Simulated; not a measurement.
# States layer by layer in Hf₂CCl₂ MXene monolayer

The density of states of Hf₂CCl₂ MXene monolayer, projected onto the atoms of each layer (PBE-D3(BJ), 18 × 18 k-points in the plane). Symbols along the top name the layers, the dashed line is the Fermi level. The brightest or darkest 1 % of values share one colour.

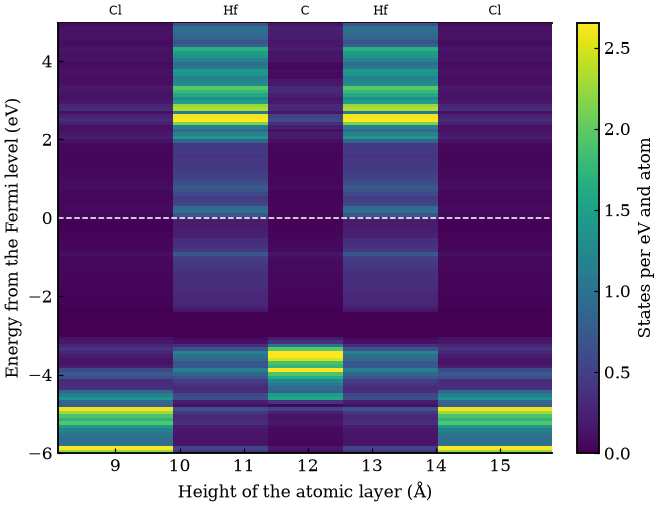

Within 1 eV of the Fermi level the Hf layers at 10.8 and 13.1 Å have the most states, 0.49 per eV and atom, and several layers, among them the C one at 12.0 Å, the fewest, 0.05. Spin–orbit coupling is left out. Whether such a sheet can be made isn't tested here.

Unless a measurement is named, the values are calculated.

Measured cost: 27 s on 4 threads of Intel Xeon Platinum 8259CL at 2.50GHz (Skylake/Cascade Lake), shared host (SCF, bands and DOS, PBE-D3(BJ), Hf2CCl2, 5 atoms, k-mesh 18×18×1, cutoff 420 eV).
